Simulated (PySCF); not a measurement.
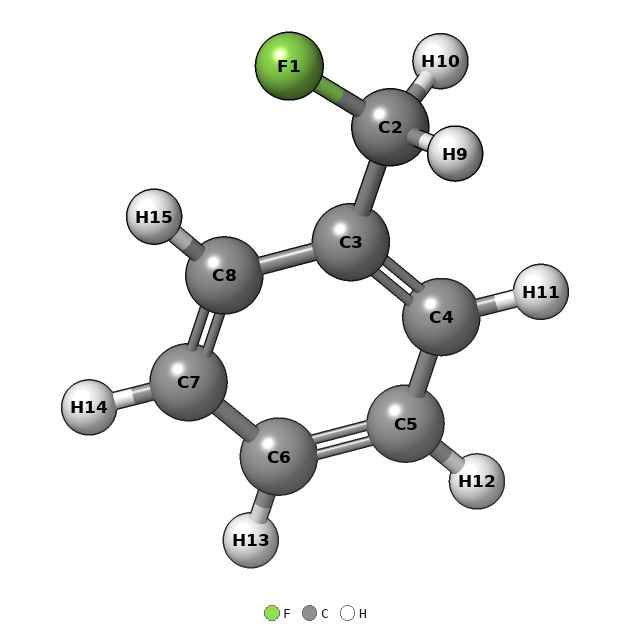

Atoms carry their numbers in the input. Computed geometry: PBE0-D3(BJ)/def2-SVP optimisation. No frequency run is at hand to confirm it as a minimum.

List the bonds and their lengths.

```csv
bond,length (Å),order
F1–C2,1.369,single
C2–C3,1.503,single
C2–H9,1.105,single
C2–H10,1.105,single
C3–C4,1.399,aromatic
C3–C8,1.395,aromatic
C4–C5,1.392,aromatic
C4–H11,1.094,single
C5–C6,1.396,aromatic
C5–H12,1.093,single
C6–C7,1.393,aromatic
C6–H13,1.092,single
C7–C8,1.395,aromatic
C7–H14,1.093,single
C8–H15,1.091,single
```

Timing: the PBE0-D3(BJ)/def2-SVP geometry optimisation behind this (15 atoms in its input) took 57 s of wall time on one thread (processor not recorded).
